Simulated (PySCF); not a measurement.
## Electronic structure of C₅H₁₀BN₃ (SMILES C[N+](C)(C)[BH-](C#N)C#N) in real space

Input file:

```
{"job": {"kind": "nmr", "xc": "PBE0", "basis": "pcSseg-1"}, "charge": 0, "multiplicity": 1}
C      0.251495    -1.479446    -0.721935
N      0.284390    -0.148706    -0.112310
C      1.364940     0.636956    -0.711306
C      0.522030    -0.281053     1.327952
B     -1.153278     0.609028    -0.369173
C     -2.248886    -0.257198     0.309479
N     -3.036324    -0.928287     0.807765
C     -1.063511     1.996255     0.322774
N     -0.958678     3.020436     0.831449
H      1.198451    -2.000827    -0.563215
H      0.069292    -1.390664    -1.791290
H     -0.556515    -2.063257    -0.283860
H      2.330475     0.151267    -0.551150
H      1.193619     0.743822    -1.780832
H      1.385520     1.630509    -0.266205
H     -0.283849    -0.856517     1.780988
H      1.473378    -0.782667     1.519581
H      0.538462     0.705466     1.788720
H     -1.320815     0.704133    -1.544892
```

Run with:

```sh
OMP_NUM_THREADS=1 python probes_run.py task.json out
```

Geometry: GFN2-xTB.

The calculation used PySCF, PBE0/pcSseg-1, SCF density, gas phase, non-relativistic.

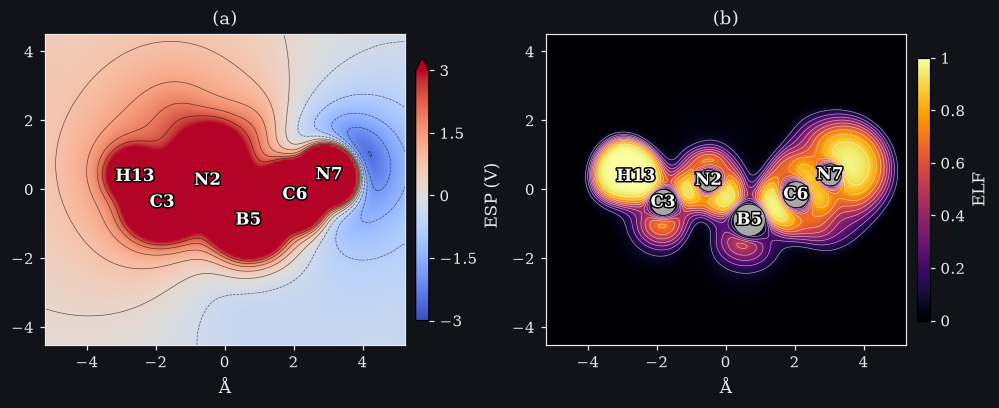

Figure 1. (a) electrostatic potential; (b) electron localisation function on the plane of atoms N2, C3 and H13. Grey discs cover the atomic cores in the ELF map.

Question: Describe what can be read from this map.

Answer: Atoms in the plane: N, C, B and H.
C–N (1.15 Å): the ELF peaks at about 0.85 between the atoms: a short, multiple covalent bond.
C–B (1.55 Å): the ELF peaks at about 1 between the atoms, as expected for localised, covalent bonding.
B–N (1.65 Å): the ELF peaks at about 0.95 between the atoms: a shared but strongly polarised pair.
C–H (1.09 Å): the ELF climbs to about 1 towards the hydrogen, as it does in any bond to H (a covalent bond by its length).
The ELF also peaks beside N7, away from the bonds: lone-pair regions.
In this plane, outside the dense part of the molecule, the potential is most negative (−2.5 V) near N7.

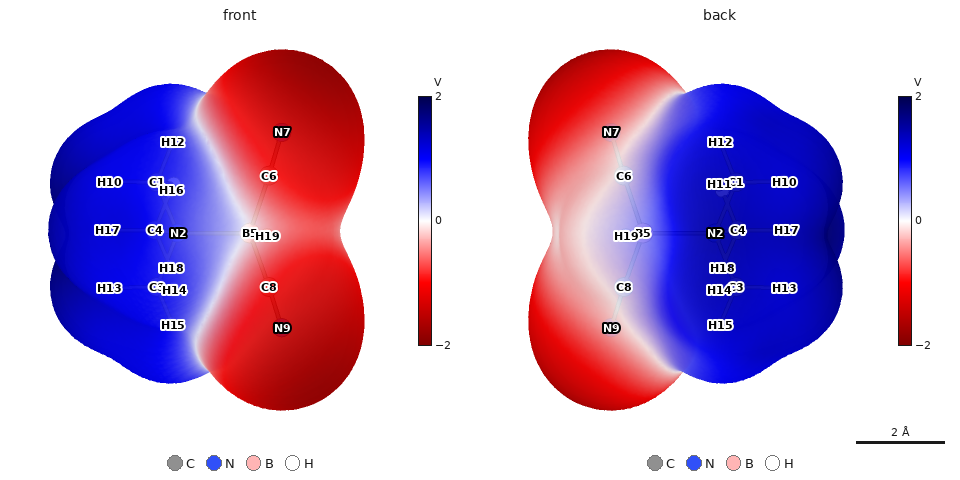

Figure 2. The molecular electrostatic potential painted on the density surface at 0.001 e/bohr³, seen from the front and from behind; red is negative and blue positive.

Question: Which sites attract a positive test charge, and which a negative one?

Answer: A positive charge is drawn to the negative regions and a negative charge to the positive ones. The most negative region (about −1.8 V) lies over N7 and N9, the most positive (about +1.8 V) over H10, H13 and H17.

Question: How polar is the molecule by this calculation?

Answer: Its dipole moment is 8.41 D.

The PBE0/pcSseg-1 NMR shielding run behind this (19 atoms in its input) took 80 s of wall time on one thread of Arm Neoverse N1, with a peak memory of 0.83 GiB. The host was shared with other jobs.
